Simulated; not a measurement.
# Loss of H2: C4H5F3 → C4H3F3 + H2

Gas-phase species: C4H5F3 `FC1CCC1(F)F`, singlet; C4H3F3 `FC1=CCC1(F)F`, singlet; H2 (hydrogen), singlet. This is a balance of energies; it says nothing on the path, which may need atoms to shift.

Shapes, held fixed at every level: PBE0-D4/def2-TZVP. Programs: an electronic-structure code. The zero-point and thermal change to 298 K, harmonic and unscaled (PBE0-D4/def2-TZVP), is -27.5 kJ/mol.

```tsv
level	kind	ΔH(298 K) (kJ/mol)	less CCSD(T)/CBS estimate
SPW92/def2-TZVPP	LDA	+165.1	+21.9
PBE-D4/def2-TZVPP	GGA	+135.2	-8.0
r2SCAN-D4/def2-TZVPP	meta-GGA	+144.5	+1.3
PBE0-D4/def2-TZVPP	global hybrid	+152.0	+8.8
B2PLYP/def2-TZVPP	double hybrid	+138.0	-5.2
CCSD(T)/def2-SVP	coupled cluster or CI	+150.4	+7.2
CCSD/def2-SVP	coupled cluster or CI	+157.0	+13.8
CCSD(T)/CBS estimate	coupled cluster or CI	+143.2	0.0
```

The highest level, CCSD(T)/CBS estimate, gives ΔH(298 K) = +143.2 kJ/mol; the levels span +135.2 to +165.1. The column of differences is taken from that level and isn't an error. No measured value is set beside it here. The CBS estimate extrapolates MP2 from def2-TZVPP and def2-QZVPP and adds CCSD(T) − MP2 in the triple-zeta set, cores frozen; for H2 it overshoots the exact energy by about 1 mEh.

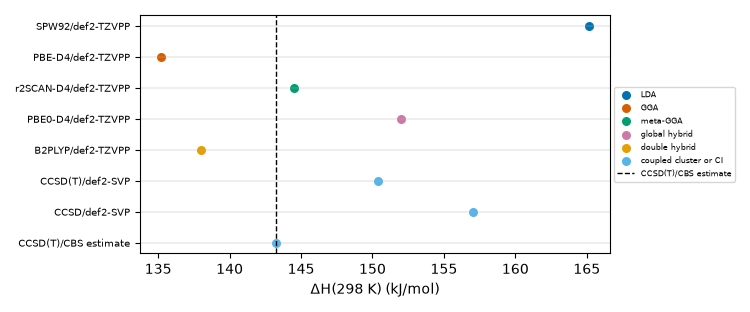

The values of the table, level by level.

Cost: 27 timed runs behind this (inputs of 2 to 12 atoms) took 0.05 s to 6.3 min of wall time each (median 3.7 s), on 2 to 4 threads of Arm Neoverse V1 or Intel Xeon Platinum 8259CL (where recorded). Some hosts were shared with other jobs. The program was a development build.
